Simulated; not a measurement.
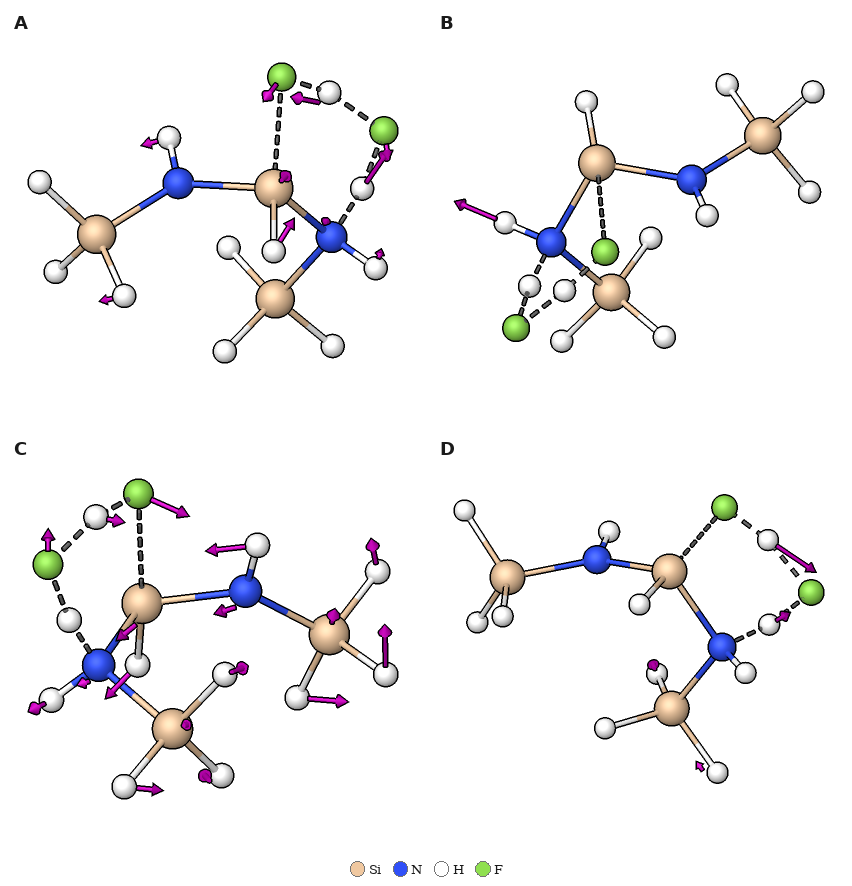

4 normal modes of one molecule or complex, as arrows. Broken sticks mark bonds that form or break. The species is neutral and a spin doublet. Harmonic vibrations computed with UKS PBE0-D4/def2-TZVP at a stationary point of the same level. It is a saddle point of order 1.

**Match the panels to the wavenumbers 123 cm⁻¹, 293 cm⁻¹, 2289 cm⁻¹, 3520 cm⁻¹.**

A: 293 cm⁻¹
B: 3520 cm⁻¹
C: 123 cm⁻¹
D: 2289 cm⁻¹

Cost: the PBE0-D4/def2-TZVP vibrational analysis behind this (18 atoms in its input) took 3.4 min on one NVIDIA H100 GPU, with 4 threads of AMD EPYC 7R13. The host and GPU were shared with other jobs. The program was a development build.
